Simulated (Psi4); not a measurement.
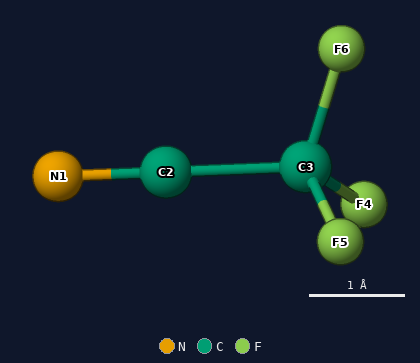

**Figure 1.** The input geometry (ball-and-stick view, seen at a tilt; atoms are numbered from 1 in the order of the input).

**Energy and gradient calculation, with input and output: C2F3N**

C2F3N, SMILES N#CC(F)(F)F, computed with TPSSh/aug-cc-pVDZ, RKS (Psi4 1.11).

The geometry comes from this level: PBE0-D4/def2-TZVP.

The input (c2f3n.py):
```python
import psi4

psi4.set_memory(1600000000)
psi4.set_num_threads(1)
psi4.set_output_file('run.log', False)

molecule = psi4.geometry("""
0 1
N      1.022100    -1.705100     0.893500
C      0.486200    -0.810600     0.417800
C     -0.206400     0.345600    -0.197200
F     -1.316000    -0.055800    -0.802300
F      0.581500     0.927000    -1.091500
F     -0.525200     1.234800     0.733600
symmetry c1
""")

options = {'basis': 'aug-cc-pVDZ', 'reference': 'rks', 'scf_type': 'df', 'orbital_optimizer_package': 'ooo'}
psi4.set_options(options)

e, wfn = psi4.gradient("TPSSH", return_wfn=True)
print('gradient / Eh bohr^-1')
print(e.np.round(6))
print(f'energy = {wfn.energy():.10f} Eh')
```

Run as:
```bash
python c2f3n.py
```

Log:
```
[ 0.01560977 -0.0260603   0.01386533]
 [-0.00809577  0.01347917 -0.00722163]
 [ 0.01687127  0.00558802  0.00925842]
 [-0.01142093 -0.00913707  0.01371074]
 [ 0.00501705 -0.0137251  -0.01371874]]

    h
    h
    h

    -----------------------------------------------------------------------

    Memory:     1.5 GiB
    Threads:    1
                ecpint, einsums, f̶o̶r̶t̶e̶, gauxc, gcp, g̶d̶m̶a̶, geometric, g̶p̶u̶_̶d̶f̶c̶c̶,
                i̶n̶t̶e̶g̶r̶a̶t̶o̶r̶x̶x̶, i̶p̶i̶, libefp, m̶d̶i̶, m̶p̶2̶d̶, m̶r̶c̶c̶, ooo,
                o̶p̶e̶n̶f̶e̶r̶m̶i̶o̶n̶p̶s̶i̶4̶, pcmsolver, p̶s̶i̶4̶f̶o̶c̶k̶c̶i̶, p̶s̶i̶x̶a̶s̶,
                p̶y̶e̶i̶n̶s̶u̶m̶s̶, r̶e̶s̶p̶, s̶i̶m̶i̶n̶t̶, s̶n̶s̶m̶p̶2̶,
                v̶2̶r̶d̶m̶_̶c̶a̶s̶s̶c̶f̶

gradient() will perform analytic gradient computation.

   => Loading Basis Set <=

    Name: AUG-CC-PVDZ
    Role: ORBITAL
    Keyword: BASIS

         ---------------------------------------------------------
                                   SCF
                              RKS Reference
                        1 Threads,   1525 MiB Core
         ---------------------------------------------------------

  ==> Geometry <==

    Molecular point group: c1
    Full point group: C1

    Geometry (in Angstrom), charge = 0, multiplicity = 1:

       Center              X                  Y                   Z               Mass
    ------------   -----------------  -----------------  -----------------  -----------------
         N            1.088018522882    -1.816196697622     0.965953948360    14.003074004430
         C            0.552118522882    -0.921696697622     0.490253948360    12.000000000000
         C           -0.140481477118     0.234503302378    -0.124746051640    12.000000000000
         F           -1.250081477118    -0.166896697622    -0.729846051640    18.998403162730
         F            0.647418522882     0.815903302378    -1.019046051640    18.998403162730
         F           -0.459281477118     1.123703302378     0.806053948360    18.998403162730

  Running in c1 symmetry.

  Rotational constants: A =      0.19081  B =      0.09887  C =      0.09887 [cm^-1]
  Rotational constants: A =   5720.44520  B =   2964.19678  C =   2964.08746 [MHz]
  Nuclear repulsion =  232.270648827243065

  Charge       = 0
  Multiplicity = 1
  Electrons    = 46
  Nalpha       = 23
  Nbeta        = 23

  ==> Algorithm <==

  SCF Algorithm Type is DF.
  DIIS enabled.
  MOM disabled.
  Fractional occupation disabled.
  Guess Type is SAD.
  Energy threshold   = 1.00e-08
  Density threshold  = 1.00e-08
  Integral threshold = 1.00e-12

  ==> Primary Basis <==

  Basis Set: AUG-CC-PVDZ
    Blend: AUG-CC-PVDZ
    Number of shells: 54
    Number of basis functions: 138
    Number of Cartesian functions: 150
    Spherical Harmonics?: true
    Max angular momentum: 2

  ==> DFT Potential <==

   => LibXC <=

    Version 7.1.2

   => Composite Functional: TPSSH <=

    TPSSh Hyb-GGA Exchange-Correlation Functional

    Deriv               =              1
    GGA                 =           TRUE
    Meta                =           TRUE

    Exchange Hybrid     =           TRUE
    MP2 Hybrid          =          FALSE

   => Exchange Functionals <=

    0.9000   Tao, Perdew, Staroverov & Scuseria

   => Exact (HF) Exchange <=

    0.1000               HF

   => Correlation Functionals <=

    1.0000   Tao, Perdew, Staroverov & Scuseria

   => LibXC Density Thresholds  <==

    XC_HYB_MGGA_XC_TPSSH:  1.00E-15

   => Molecular Quadrature <=

    Radial Scheme          =       TREUTLER
    Pruning Scheme         =           NONE
    Nuclear Scheme         =       TREUTLER

    Blocking Scheme        =         OCTREE
    BS radius alpha        =              1
    Pruning alpha          =              1
    Radial Points          =             75
    Spherical Points       =            302
    Total Points           =         131316
    Total Blocks           =           1061
    Max Points             =            256
    Max Functions          =            138
    Weights Tolerance      =       1.00E-15

   => Loading Basis Set <=

    Name: (AUG-CC-PVDZ AUX)
    Role: JKFIT
    Keyword: DF_BASIS_SCF

  ==> Integral Setup <==

  DFHelper Memory: AOs need 0.078 GiB; user supplied 0.078 GiB.
  SCF_SUBTYPE=INCORE selected. In-core MEM_DF algorithm will be used.
  Using in-core AOs.

  ==> MemDFJK: Density-Fitted J/K Matrices <==

    J tasked:                   Yes
    K tasked:                   Yes
    wK tasked:                   No
    Memory [MiB]:                80
    Algorithm:                 Core
    Schwarz Cutoff:           1E-12
    Mask sparsity (%):       0.0000
    Fitting Condition:        1E-10

   => Auxiliary Basis Set <=

  Basis Set: (AUG-CC-PVDZ AUX)
    Blend: AUG-CC-PVDZ-JKFIT
    Number of shells: 168
    Number of basis functions: 516
    Number of Cartesian functions: 606
    Spherical Harmonics?: true
    Max angular momentum: 3

  Cached 50.0% of DFT collocation blocks in 0.583 [GiB].

  Minimum eigenvalue in the overlap matrix is 5.2714295569E-05.
  Reciprocal condition number of the overlap matrix is 6.3552855892E-06.
    Using symmetric orthogonalization.

  ==> Pre-Iterations <==

  SCF Guess: Superposition of Atomic Densities via on-the-fly atomic UHF (no occupation information).

   -------------------------
    Irrep   Nso     Nmo
   -------------------------
     A        138     138
   -------------------------
    Total     138     138
   -------------------------

  ==> Iterations <==

                           Total Energy        Delta E     RMS |[F,P]|

   @DF-RKS iter SAD:  -430.08194926858010   -4.30082e+02   0.00000e+00
   @DF-RKS iter   1:  -430.32945238329785   -4.30329e+02   4.72465e-03 ADIIS+DIIS
   @DF-RKS iter   2:  -430.32945238329785    0.00000e+00   7.81137e-03 EDIIS+DIIS
   @DF-RKS iter   3:  -430.43357231825132   -1.04120e-01   2.90520e-03 EDIIS+DIIS
   @DF-RKS iter   4:  -430.50782698294495   -7.42547e-02   4.40176e-04 ADIIS+DIIS
   @DF-RKS iter   5:  -430.50857713692994   -7.50154e-04   2.76284e-04 ADIIS+DIIS
   @DF-RKS iter   6:  -430.50912577130009   -5.48634e-04   4.13541e-05 DIIS
   @DF-RKS iter   7:  -430.50913529561308   -9.52431e-06   2.59472e-05 DIIS
   @DF-RKS iter   8:  -430.50913529561308    0.00000e+00   2.82112e-05 DIIS
   @DF-RKS iter   9:  -430.50913991933368   -4.62372e-06   1.38574e-06 DIIS
   @DF-RKS iter  10:  -430.50913993194541   -1.26117e-08   5.66399e-07 DIIS
   @DF-RKS iter  11:  -430.50913993405152   -2.10611e-09   1.42457e-07 DIIS
   @DF-RKS iter  12:  -430.50913993417453   -1.23009e-10   4.61967e-08 DIIS
   @DF-RKS iter  13:  -430.50913993419471   -2.01794e-11   9.34235e-09 Converged
  Energy and wave function converged.

  ==> Post-Iterations <==

   Electrons on quadrature grid:
      Ntotal   =   45.9999965619 ; deviation = -3.438e-06

    Orbital Energies [Eh]
    ---------------------

    Doubly Occupied:

       1A    -24.703937     2A    -24.703933     3A    -24.703924
       4A    -14.321628     5A    -10.444553     6A    -10.209702
       7A     -1.350423     8A     -1.259573     9A     -1.259554
      10A     -0.941175    11A     -0.777827    12A     -0.661787
      13A     -0.625356    14A     -0.625350    15A     -0.491515
      16A     -0.491510    17A     -0.457344    18A     -0.457338
      19A     -0.454612    20A     -0.430285    21A     -0.390003
      22A     -0.377470    23A     -0.377469

    Virtual:

      24A     -0.049564    25A     -0.049560    26A     -0.000152
      27A      0.026284    28A      0.045474    29A      0.045475
      30A      0.076490    31A      0.080830    32A      0.080830
      33A      0.102938    34A      0.137447    35A      0.137453
      36A      0.154977    37A      0.168855    38A      0.168868
      39A      0.172744    40A      0.189913    41A      0.199175
      42A      0.199179    43A      0.243358    44A      0.253398
      45A      0.254233    46A      0.254242    47A      0.260730
      48A      0.284813    49A      0.284815    50A      0.314356
      51A      0.325035    52A      0.325042    53A      0.369562
      54A      0.369572    55A      0.383230    56A      0.461955
      57A      0.503305    58A      0.515863    59A      0.515877
      60A      0.551182    61A      0.551198    62A      0.600410
      63A      0.600439    64A      0.618031    65A      0.694545
      66A      0.694553    67A      0.710123    68A      0.783762
      69A      0.788384    70A      0.788384    71A      0.811727
      72A      0.811746    73A      0.926779    74A      0.926797
      75A      1.009124    76A      1.050777    77A      1.071283
      78A      1.071296    79A      1.163843    80A      1.239978
      81A      1.240002    82A      1.258109    83A      1.258123
      84A      1.288245    85A      1.306222    86A      1.334148
      87A      1.334172    88A      1.404235    89A      1.408996
      90A      1.409010    91A      1.429891    92A      1.429901
      93A      1.445321    94A      1.445346    95A      1.513412
      96A      1.535333    97A      1.535341    98A      1.595252
      99A      1.676429   100A      1.676437   101A      1.734636
     102A      1.741516   103A      1.741526   104A      1.777214
     105A      2.016128   106A      2.016171   107A      2.061513
     108A      2.171353   109A      2.178170   110A      2.218373
     111A      2.218424   112A      2.263565   113A      2.275824
     114A      2.275828   115A      2.373347   116A      2.373373
     117A      2.738839   118A      2.738855   119A      2.946934
     120A      3.136354   121A      3.227831   122A      3.227872
     123A      3.422436   124A      4.420013   125A      4.445015
     126A      4.445016   127A      4.481563   128A      4.481574
     129A      4.490757   130A      4.548259   131A      4.554381
     132A      4.554444   133A      4.591123   134A      4.591142
     135A      4.664981   136A      4.697080   137A      4.774983
     138A      4.775022

    Final Occupation by Irrep:
              A
    DOCC [    23 ]
    NA   [    23 ]
    NB   [    23 ]

  @DF-RKS Final Energy:  -430.50913993419226

   => Energetics <=

    Nuclear Repulsion Energy =            232.2706488272430647
    One-Electron Energy =               -1054.1694228211322297
    Two-Electron Energy =                 435.7607231253400641
    DFT Exchange-Correlation Energy =     -44.3710890656432326
    Empirical Dispersion Energy =           0.0000000000000000
    VV10 Nonlocal Energy =                  0.0000000000000000
    Total Energy =                       -430.5091399341922624

Computation Completed

Properties will be evaluated at   0.000000,   0.000000,   0.000000 [a0]

Properties computed using the SCF density matrix

 Multipole Moments:

 ------------------------------------------------------------------------------------
     Multipole            Electronic (a.u.)      Nuclear  (a.u.)        Total (a.u.)
 ------------------------------------------------------------------------------------

 L = 1.  Multiply by 2.5417464519 to convert [e a0] to [Debye]
 Dipole X            :         -1.2594728            0.9986296           -0.2608431
 Dipole Y            :          2.1023612           -1.6670183            0.4353429
 Dipole Z            :         -1.1182625            0.8866248           -0.2316377
 Magnitude           :                                                    0.5578697

 ------------------------------------------------------------------------------------

	total time  =         23 seconds =       0.38 minutes

         ------------------------------------------------------------
                                   SCF GRAD
         ------------------------------------------------------------

  ==> Geometry <==

    Molecular point group: c1
    Full point group: C1

    Geometry (in Angstrom), charge = 0, multiplicity = 1:

       Center              X                  Y                   Z               Mass
    ------------   -----------------  -----------------  -----------------  -----------------
         N            1.088018522882    -1.816196697622     0.965953948360    14.003074004430
         C            0.552118522882    -0.921696697622     0.490253948360    12.000000000000
         C           -0.140481477118     0.234503302378    -0.124746051640    12.000000000000
         F           -1.250081477118    -0.166896697622    -0.729846051640    18.998403162730
         F            0.647418522882     0.815903302378    -1.019046051640    18.998403162730
         F           -0.459281477118     1.123703302378     0.806053948360    18.998403162730

  Nuclear repulsion =  232.270648827243065

  ==> Basis Set <==

  Basis Set: AUG-CC-PVDZ
    Blend: AUG-CC-PVDZ
    Number of shells: 54
    Number of basis functions: 138
    Number of Cartesian functions: 150
    Spherical Harmonics?: true
    Max angular momentum: 2

  ==> DFJKGrad: Density-Fitted SCF Gradients <==

    Gradient:                    1
    J tasked:                  Yes
    K tasked:                  Yes
    wK tasked:                  No
    Integrals threads:           1
    Memory [MiB]:             1144
    Schwarz Cutoff:          1E-12
    Fitting Condition:       1E-10

   => Auxiliary Basis Set <=

  Basis Set: (AUG-CC-PVDZ AUX)
    Blend: AUG-CC-PVDZ-JKFIT
    Number of shells: 168
    Number of basis functions: 516
    Number of Cartesian functions: 606
    Spherical Harmonics?: true
    Max angular momentum: 3

  ==> DFT Potential <==

   => LibXC <=

    Version 7.1.2

   => Composite Functional: TPSSH <=

    TPSSh Hyb-GGA Exchange-Correlation Functional

    Deriv               =              1
    GGA                 =           TRUE
    Meta                =           TRUE

    Exchange Hybrid     =           TRUE
    MP2 Hybrid          =          FALSE

   => Exchange Functionals <=

    0.9000   Tao, Perdew, Staroverov & Scuseria

   => Exact (HF) Exchange <=

    0.1000               HF

   => Correlation Functionals <=

    1.0000   Tao, Perdew, Staroverov & Scuseria

   => LibXC Density Thresholds  <==

    XC_HYB_MGGA_XC_TPSSH:  1.00E-15

   => Molecular Quadrature <=

    Radial Scheme          =       TREUTLER
    Pruning Scheme         =           NONE
    Nuclear Scheme         =       TREUTLER

    Blocking Scheme        =         OCTREE
    BS radius alpha        =              1
    Pruning alpha          =              1
    Radial Points          =             75
    Spherical Points       =            302
    Total Points           =         131316
    Total Blocks           =           1061
    Max Points             =            256
    Max Functions          =            138
    Weights Tolerance      =       1.00E-15

  -Total Gradient:
     Atom            X                  Y                   Z
    ------   -----------------  -----------------  -----------------
       1       -0.017899064960     0.029879137744    -0.015892355369
       2        0.015609770057    -0.026060298630     0.013865325719
       3       -0.008095771751     0.013479169153    -0.007221630283
       4        0.016871270017     0.005588021805     0.009258420418
       5       -0.011420933629    -0.009137069956     0.013710738594
       6        0.005017048532    -0.013725102003    -0.013718740472

	total time  =          3 seconds =       0.05 minutes
```

Standard output:
```
gradient / Eh bohr^-1
[[-0.017899  0.029879 -0.015892]
 [ 0.01561  -0.02606   0.013865]
 [-0.008096  0.013479 -0.007222]
 [ 0.016871  0.005588  0.009258]
 [-0.011421 -0.009137  0.013711]
 [ 0.005017 -0.013725 -0.013719]]
energy = -430.5091399342 Eh
```

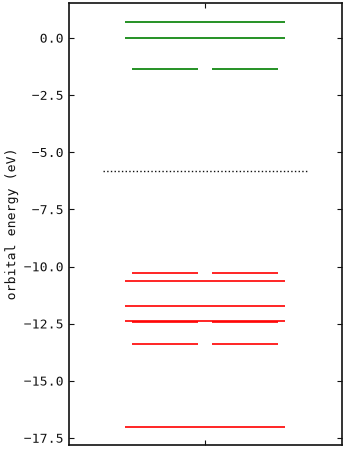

**Figure 2.** Orbital energies near the frontier; the dotted line parts filled from empty levels, and levels within 0.02 eV of each other stand side by side. Highest filled −10.27 eV, lowest empty −1.35 eV, 8.92 eV apart.

Results in brief:

| quantity | value |
| --- | --- |
| outcome | converged |
| total energy | −430.509140 hartree |
| basis functions | 138 |
| largest force | 1.969 eV/Å |
| HOMO | −10.27 eV |
| LUMO | −1.35 eV |
| dipole moment | 1.42 D |
| hardware | 1 thread of Intel Xeon (Sapphire Rapids), 16 GiB of memory available, shared host |
| wall time | 27 s |
| peak memory | 0.87 GiB |
